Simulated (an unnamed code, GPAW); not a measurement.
# Ballistic transport through a Cu chain with one Mg atom in line, cheap and dear

Aim: T(E), conductance and thermopower of a Cu chain with one Mg atom in line, and what cheaper settings cost in accuracy.

Main program and level: GPAW 26.7.0 and the unnamed code; unnamed-code plane waves; Landauer transmission by layers, zero bias, in the first sound run; inputs show where later runs differ.

### Step 1. The structure

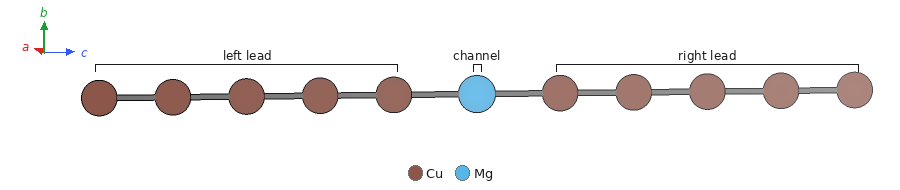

Start, viewed from the side, with the c axis across the page; copper brown, magnesium blue.

The cell holds 11 atoms: 10 Cu and 1 Mg. Cell: a = 9.000 Å, b = 9.000 Å, c = 25.894 Å, α = 90.0°, β = 90.0°, γ = 90.0°. Regions: left lead, 5 atoms (5 Cu); channel, 1 atom (1 Mg); right lead, 5 atoms (5 Cu). Vacuum lies along a and b. The structure is stacked along c, and the current runs across the ab planes.

### Step 2. Plane-wave reference (LDA)

A plane-wave run comes first: its basis does not favour the atoms, so it serves as the reference for the orbital bases.

Contents of input.yaml:

```yaml
crystal:
  lattice:
    - [9.0, 0.0, 0.0]
    - [0.0, 9.0, 0.0]
    - [0.0, 0.0, 25.8938]
  atoms:
    - { symbol: Cu, position: [0.5, 0.5, 0.0444121759] }
    - { symbol: Cu, position: [0.5, 0.5, 0.1332365277] }
    - { symbol: Cu, position: [0.5, 0.5, 0.2220608794] }
    - { symbol: Cu, position: [0.5, 0.5, 0.3108852312] }
    - { symbol: Cu, position: [0.5, 0.5, 0.399709583] }
    - { symbol: Mg, position: [0.5, 0.5, 0.5] }
    - { symbol: Cu, position: [0.5, 0.5, 0.600290417] }
    - { symbol: Cu, position: [0.5, 0.5, 0.6891147688] }
    - { symbol: Cu, position: [0.5, 0.5, 0.7779391206] }
    - { symbol: Cu, position: [0.5, 0.5, 0.8667634723] }
    - { symbol: Cu, position: [0.5, 0.5, 0.9555878241] }
kpoints:
  mp_grid: { grid: [1, 1, 3] }
hamiltonian:
  xc: lda
scf:
  occupations: { method: fermi_dirac, width: 0.1 }
output:
  transmission:
    leads: [[0, 1]]
    e_range: [-2, 2]
    de: 0.05
    kmesh: [1, 1]
    reduced_basis: true
  write_potential: true
  write_density: true
  volumetric_format: npy
  elf: true
```

On the command line:

```sh
dft run input.yaml --threads 2 --pin off --max-ram 4096MiB --backend cpu --events-out ev --progress --plain --runs-dir out
```

Numbers of over 12 decimals in the logs are rounded to 6 here.

Log:

```text
Engine: dft, aarch64-unknown-linux-gnu
Pseudopotentials: kind: paw
Pseudopotential: Cu, paw, valence charge 19, recommended cutoff 420 eV (normal), Cu.paw
Pseudopotential: Mg, paw, valence charge 10, recommended cutoff 420 eV (normal), Mg.paw
Functional definition: SPW92
  exchange = slater_x
  correlation = pw_c
Crystal: 11 atoms, lattice volume = 2097.398 Å³
Basis set: ecut = 420 eV, 40955 PW (Γ)
Bands: 120, of which v1, the nominal top of the filled ones, is band 100 counted from 1 (99 counted from 0)
Symmetry: 16 space group operations
Space group: P4/mmm (ITA 123), of the structure as read, at distance tolerance 1.3e-4 Å
k-points: 2 of 3
Non-local potential: Cu, projectors of the file, l = 0: 3, l = 1: 2, l = 2: 3, l = 3: 1
Non-local potential: Mg, projectors of the file, l = 0: 3, l = 1: 2, l = 2: 1
PAW form: soft (Blöchl's): semilocal exchange-correlation on the pseudo side does not see the compensation charge
PAW frozen core: Cu, regenerated for the run's functional, and the local potential with it (the file was generated under x = pbe(κ = 0.804, μ = 0.219515), c = pbe(β = 0.066725))
PAW frozen core: Mg, regenerated for the run's functional, and the local potential with it (the file was generated under x = pbe(κ = 0.804, μ = 0.219515), c = pbe(β = 0.066725))
PAW one-centre angular grid: Cu, 590 points (default); XC on 64 Gauss nodes
PAW one-centre angular grid: Mg, 110 points (default); XC on 64 Gauss nodes
Initial density: superposition of atomic densities (neutral atoms: chi_scale 0, normalization atom), corrected by the library's trained network
Initial wavefunctions: pseudopotential atomic-orbital guess
Functional: x = slater, c = lda
SCF iter   1: F=—  HF=-67432.022421 eV  |F-HF|=—  |Δ(HF+E_count)|=         —  Δρ=5.55e-3  dr2=5.24e-1  ethr=1.77e-3  ⟨swp⟩=9.0  Hψ=1098  notcnv=0
preconditioner: auto → LDOS  [insulator: Δε(μ)=0.299 eV  Ē_g=4.421 eV  σ=0.100 eV  W_gap=0.63  n_scr=234 (ndim 8)  ℏωp=8.6 eV  f_vac=0.798  D(μ)=11.31/eV (n_scr^D=32)  ε∞_Penn≈4.8  β→1.0]
SCF iter   2: F=—  HF=-67432.195945 eV  |F-HF|=—  |Δ(HF+E_count)|=   1.74e-1  Δρ=1.03e-2  dr2=1.21e0  ethr=2.62e-4  ⟨swp⟩=3.0  Hψ=512  notcnv=0  defer=16  recentre
SCF iter   3: F=—  HF=-67431.973137 eV  |F-HF|=—  |Δ(HF+E_count)|=   2.23e-1  Δρ=2.94e-3  dr2=1.04e-1  ethr=2.62e-4  ⟨swp⟩=2.0  Hψ=426  notcnv=0  defer=16
SCF iter   4: F=—  HF=-67431.962886 eV  |F-HF|=—  |Δ(HF+E_count)|=   1.03e-2  Δρ=9.30e-4  dr2=1.32e-2  ethr=5.21e-5  ⟨swp⟩=2.0  Hψ=382  notcnv=0  defer=16
SCF iter   5: F=—  HF=-67431.962587 eV  |F-HF|=—  |Δ(HF+E_count)|=   2.98e-4  Δρ=3.14e-4  dr2=2.62e-3  ethr=6.59e-6  ⟨swp⟩=2.0  Hψ=324  notcnv=0  defer=16
SCF iter   6: F=—  HF=-67431.964958 eV  |F-HF|=—  |Δ(HF+E_count)|=   2.37e-3  Δρ=1.47e-4  dr2=5.25e-4  ethr=1.31e-6  ⟨swp⟩=2.0  Hψ=253  notcnv=0  defer=16
SCF iter   7: F=—  HF=-67431.965356 eV  |F-HF|=—  |Δ(HF+E_count)|=   3.98e-4  Δρ=7.46e-5  dr2=1.30e-4  ethr=2.63e-7  ⟨swp⟩=2.0  Hψ=327  notcnv=0  defer=16
SCF iter   8: F=—  HF=-67431.965503 eV  |F-HF|=—  |Δ(HF+E_count)|=   1.47e-4  Δρ=4.60e-5  dr2=3.58e-5  ethr=6.49e-8  ⟨swp⟩=2.0  Hψ=310  notcnv=0  defer=16
SCF iter   9: F=—  HF=-67431.965739 eV  |F-HF|=—  |Δ(HF+E_count)|=   2.36e-4  Δρ=2.45e-5  dr2=1.39e-5  ethr=1.79e-8  ⟨swp⟩=1.0  Hψ=224  notcnv=0  defer=16
SCF iter  10: F=—  HF=-67431.965742 eV  |F-HF|=—  |Δ(HF+E_count)|=   3.03e-6  Δρ=1.31e-5  dr2=3.77e-6  ethr=6.97e-9  ⟨swp⟩=1.0  Hψ=224  notcnv=0  defer=16
SCF iter  11: F=—  HF=-67431.965746 eV  |F-HF|=—  |Δ(HF+E_count)|=   3.80e-6  Δρ=7.78e-6  dr2=1.42e-6  ethr=1.88e-9  ⟨swp⟩=1.0  Hψ=224  notcnv=0  defer=16
SCF iter  12: F=—  HF=-67431.965748 eV  |F-HF|=—  |Δ(HF+E_count)|=   2.57e-6  Δρ=5.20e-6  dr2=5.22e-7  ethr=7.12e-10  ⟨swp⟩=1.0  Hψ=224  notcnv=0  defer=16
SCF iter  13: F=-67431.965749 eV  HF=-67431.965749 eV  |F-HF|=1.26e-7  |Δ(HF+E_count)|=   3.38e-7  Δρ=2.09e-6  dr2=9.86e-8  ethr=5.00e-11  ⟨swp⟩=13.0  Hψ=843  notcnv=0
SCF 1 converged in 13 iterations: F = -67431.965749 eV  dr2 = 9.86e-8
  greatest PAW one-centre occupation: 1.000 electrons in one spin orbital (limit 2), on the Cu atom at site 6 (counted from 0), in its partial waves of l = 0
transmission: 33 of 198 steps passed
transmission: 66 of 198 steps passed
[...]
transmission: 198 of 198 steps passed
WARN: The input density's exchange-correlation potential varies sharply where the density is thin. Do not read a vacuum level from v_tot or v_xc, or from such a field of the output density. On a cell that repeats whose density bears no net charge and no dipole along the vacuum's axis use v_es (v_loc + v_h of the components); under efield.dipole_correction with no amplitude use v_es + v_field, which holds any external [...]
SCF converged after 13 iterations
Free energy (F): -67431.965749 eV
Harris-Foulkes:  -67431.965749 eV  (|F-HF|=1.26e-7)
Internal energy: -67431.582960 eV  (E = F + TS)
E sigma→0 (E₀):  -67431.774354 eV
Entropy (-TS):   -0.382789 eV (-34.799 meV/atom)
Fermi energy:    -3.903296 eV
--- Per-component energies (eV) ---
  E_band       = -7573.804334
  E_kinetic    = 3079.457292
  E_local      = -102952.736691  (includes V_loc(G=0)·N_el)
  E_nonlocal   = 4145.138390
  E_hartree    = 47010.291144
  E_xc         = -875.752435
  E_vxc        = -1135.372022  (∫ρ·V_xc dr)
  E_paw        = -16302.035225  (= ΣΔE_a)
  E_vpaw       = -4730.922196  (= ΣTr[D̂ρ^β])
  E_aug_tail   = 0.002056  (compensation charges beyond the density's cutoff)
  E_ewald      = -1540.594571
  E_core_change = 4.647080  (= ΣΔE_core)
  E_smearing   = -0.382789  (= −TS)
  E_closure    = 0.000000  (closes the sum)
  Σ components = -67431.965749   (vs F -67431.965749, Δ=0.00e0)
--- Band table (eV) ---
  k-point 0: bands = [... 96 lower, -4.1849, -4.1409, -4.1409, -4.0984, -4.0616, -2.7415, -2.6381, -1.4902, ... 16 higher]
  k-point 1: bands = [... 96 lower, -4.2766, -4.1851, -4.1428, -4.1428, -3.7194, -3.2468, -2.0789, -1.4885, ... 16 higher]
--- Transmission ---
  basis      : 717 plane waves across, 33 finite elements along
  points     : 1, standing for a mesh of 1 x 1
  energies   : 81 from -2.000000 to 2.000000 eV about the Fermi level, 0.050000 eV apart; the leads are filled to 0.000000 eV, and channels, transmission and decay are at 0.000000 eV
  crystal 0  : Cu1, at the sites [0, 1], period 2.3000 Å, over 23.00 Å; its Hamiltonian steps by up to 16.1 meV
    offset         : up to 0.0000 Å between an atom of the period and one for which it stands
    channels       : 1.000000e0 a spin
    conductance    : none, the energies end too early or step too widely for 300 K: set another output.transmission.e_range or a lower de, or, where they end at an eighth of basis.ecutwfc, a higher one
  junction   : crystal 0 to crystal 0, 0.70 to 24.29 Å
    transmission   : 9.856135e-1 a spin
    error estimate : 1.745371e-5 a spin from the reduction of the transverse basis, at the most 9.588513e-4 at -0.950000 eV
    conductance    : none, the energies end too early or step too widely for 300 K: set another output.transmission.e_range or a lower de, or, where they end at an eighth of basis.ecutwfc, a higher one
```

The job ended after 2.2 min (2 threads of Arm Neoverse V2, shared host; peak memory 2.5 GiB).

Numbers from this step:

- free energy: -67431.9657 eV
- smearing term TS: 0.3828 eV
- symmetry operations: 16
- lead level: 0 eV from the Fermi level
- transmission at the Fermi level (one spin): 0.9856
- open channels of the lead at the Fermi level (one spin): 1
- step of the potential along the lead: 16.1 meV
- offset of the lead: 0 Å

One spin. The transmission, zone mean by energy, zero at the Fermi level:

```tsv
energy (eV)	transmission, zone mean
-2.0000	0.763
-1.7500	0.868
-1.5000	0.978
-1.4000	1.01
-1.2500	0.895
-1.0000	1.01
-0.9500	1.03
-0.7500	0.999
-0.5000	0.997
-0.2500	0.980
0.0000	0.986
0.2500	0.984
0.5000	0.981
0.7500	0.977
1.0000	0.972
1.2500	0.966
1.5000	0.958
1.7500	0.946
2.0000	0.931
```

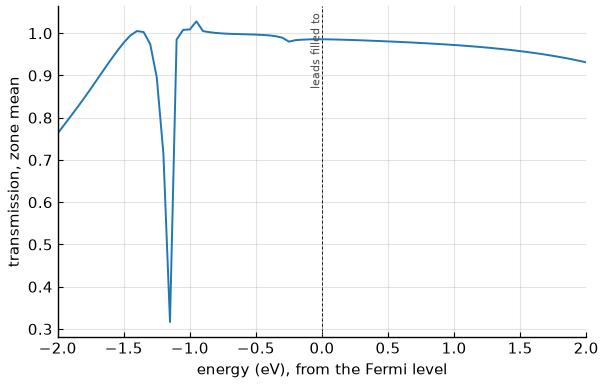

Transmission, zone mean against energy.

One spin. Open channels, zone mean against energy, zero at the Fermi level:

```tsv
energy (eV)	open channels, zone mean
-2.0000	1
-1.7500	3
-1.5000	3
-1.2500	3
-1.0000	4
-0.7500	6
-0.5000	4
-0.2500	3
0.0000	1
0.2500	1
0.5000	1
0.7500	1
1.0000	1
1.2500	1
1.5000	1
1.7500	1
2.0000	1
```

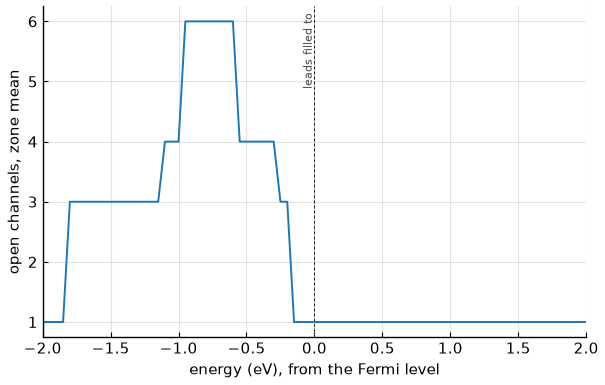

Open channels, zone mean, plotted against energy.

Crystal 0, spin -, k parallel (0, 0); distinct values, listed up to 1.5 1/Å. Im kz of the slowest decaying states against energy, zero at the Fermi level:

```tsv
energy (eV)	decay 1 (Å⁻¹)	decay 2 (Å⁻¹)	decay 3 (Å⁻¹)	decay 4 (Å⁻¹)
-2.0000	0.321	0.671	1.11	1.11
-1.7500	0.572	1.01	1.01	1.31
-1.5000	0.444	0.882	0.883	1.29
-1.2500	0.245	0.690	0.691	1.27
-1.0000	0.282	0.283	1.25	1.28
-0.7500	1.23	1.25	1.37	1.50
-0.5000	0.412	0.412	1.21	1.23
-0.2500	0.0305	0.744	0.744	1.19
0.0000	0.225	0.336	0.923	0.923
0.2500	0.320	0.470	1.05	1.05
0.5000	0.374	0.567	1.11	1.13
0.7500	0.406	0.645	1.08	1.11
1.0000	0.423	0.710	1.05	1.10
1.2500	0.427	0.764	1.01	1.08
1.5000	0.420	0.812	0.977	1.06
1.7500	0.403	0.855	0.942	1.05
2.0000	0.375	0.892	0.905	1.03
```

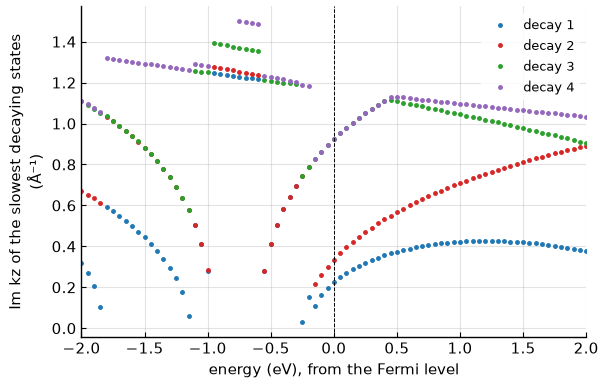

Im kz of the slowest decaying states, plotted against energy.

Crystal 0, spin -, k parallel (0, 0). The Re kz of states that move upwards by energy, zero at the Fermi level:

```tsv
energy (eV)	channel 1 (Å⁻¹)	channel 2 (Å⁻¹)	channel 3 (Å⁻¹)	channel 4 (Å⁻¹)	channel 5 (Å⁻¹)	channel 6 (Å⁻¹)
-2.000	0.579	-	-	-	-	-
-1.500	-0.900	-0.900	0.691	-	-	-
-1.000	-0.596	-0.596	0.285	0.821	-	-
-0.500	-0.322	-0.322	0.593	1.04	-	-
0.000	0.749	-	-	-	-	-
0.500	0.848	-	-	-	-	-
1.000	0.926	-	-	-	-	-
1.500	0.994	-	-	-	-	-
2.000	1.06	-	-	-	-	-
```

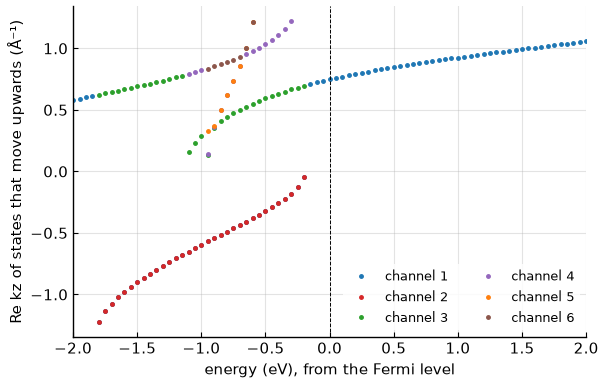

Re kz of states that move upwards against energy.

The electrostatic potential energy of an electron (with the applied field's), less the Fermi level, planar mean oscillates, so the rows of the table below give means over windows of 2.3 Å about each position, cut where the curve ends. Its maxima inside the range that stand out by 2 % of the span (Å: eV): 2.3: 5.23, 4.6: 5.19, 6.9: 5.11, 9.2: 4.92, 11.4: 4.49, 14.5: 4.49, 16.7: 4.92, 19.0: 5.11, 21.3: 5.19, 23.6: 5.23. Its minima: 1.2: 3.92, 3.5: 3.90, 5.8: 3.85, 8.1: 3.73, 10.4: 3.45, 12.9: 2.57, 15.5: 3.45, 17.8: 3.73, 20.1: 3.85, 22.4: 3.90, 24.7: 3.92.

Table of electrostatic potential energy of an electron (with the applied field's), less the Fermi level, planar mean by z; means over each step:

```tsv
z (Å)	electrostatic potential energy of an electron (with the applied field's), less the Fermi level, planar mean (eV)
1.15	4.60
3.45	4.58
5.75	4.53
8.05	4.40
10.35	4.11
12.65	3.51
14.95	4.01
17.25	4.34
19.55	4.50
21.85	4.57
24.15	4.60
```

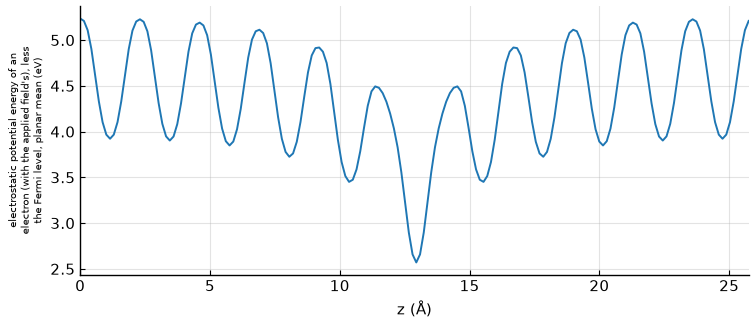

Electrostatic potential energy of an electron (with the applied field's), less the Fermi level, planar mean against z.

The valence density, planar mean oscillates, so the rows of the table below give means over windows of 2.3 Å about each position, cut where the curve ends. Its maxima inside the range that stand out by 2 % of the span (Å: e/Å³): 1.2: 0.330, 3.5: 0.330, 5.8: 0.330, 8.1: 0.330, 10.4: 0.331, 12.9: 0.163, 15.5: 0.331, 17.8: 0.330, 20.1: 0.330, 22.4: 0.330, 24.7: 0.330. Its minima: 2.3: 0.0130, 4.6: 0.0130, 6.9: 0.0131, 9.2: 0.0131, 11.9: 0.00889, 14.0: 0.00889, 16.7: 0.0131, 19.0: 0.0131, 21.3: 0.0130, 23.6: 0.0130.

Valence density, planar mean against z; means over each step:

```tsv
z (Å)	valence density, planar mean (e/Å³)
1.15	0.102
3.45	0.102
5.75	0.102
8.05	0.102
10.35	0.102
12.65	0.0501
14.95	0.0989
17.25	0.102
19.55	0.102
21.85	0.102
24.15	0.102
```

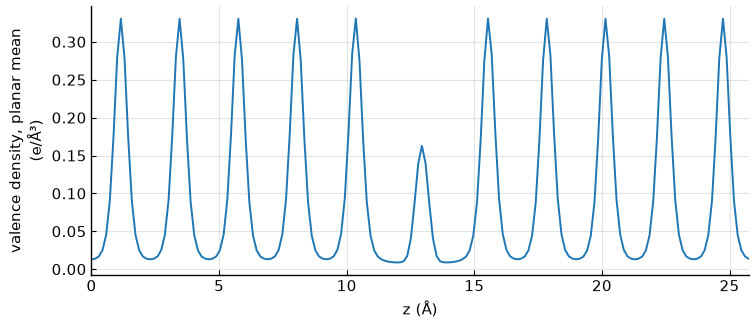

Valence density, planar mean against z.

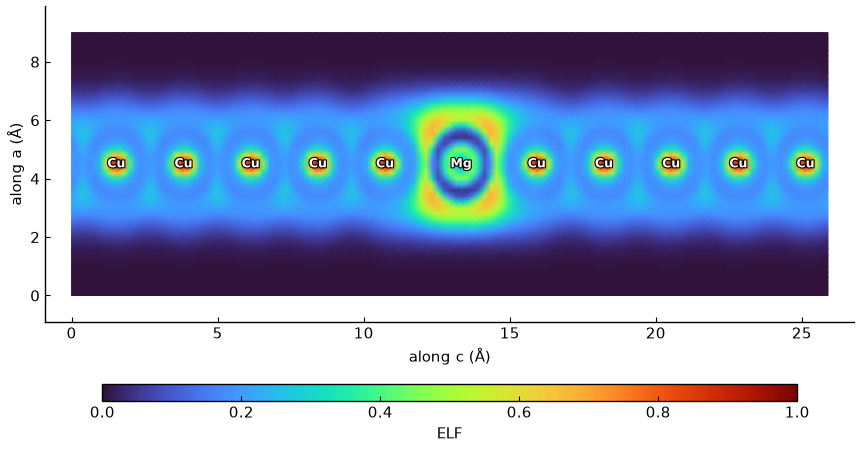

ELF in the ca plane at fractional y = 0.500, with atoms of Cu and Mg within 0.2 Å of it. It is the smooth field of the valence electrons, not physical close to the nuclei.

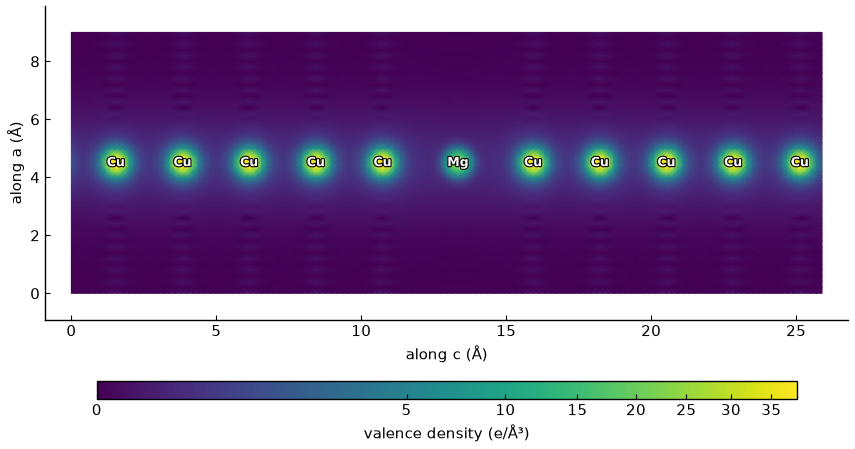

Valence density in the ca plane at fractional y = 0.500, with atoms of Cu and Mg within 0.2 Å of it. It is the smooth field of the valence electrons, not physical close to the nuclei. The colour scale is stretched toward low values.

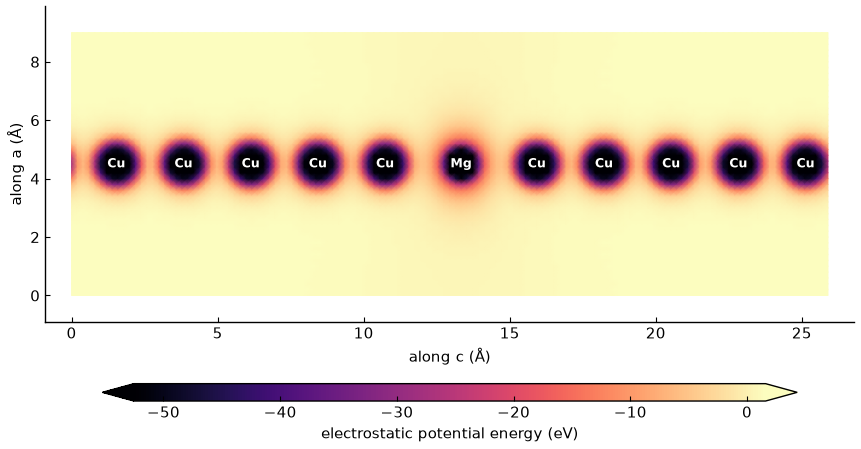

Electrostatic potential energy in the ca plane at fractional y = 0.500, with atoms of Cu and Mg within 0.2 Å of it. With pseudopotentials it is smooth inside the atoms' cores, unlike the true potential.

T at the Fermi level is 0.986 of 1 open channels a spin.

[end of part 1 of 3]

[Logs are printed without paths, hosts, clocks, repeated set-up lines and the standing remarks that a program may print on its own settings, such as how far it seeks lower states.]

[Hosts, paths, dates, database ids (printed as entryN), source tags and the programs' standing remarks are cut or masked in the printed files.]
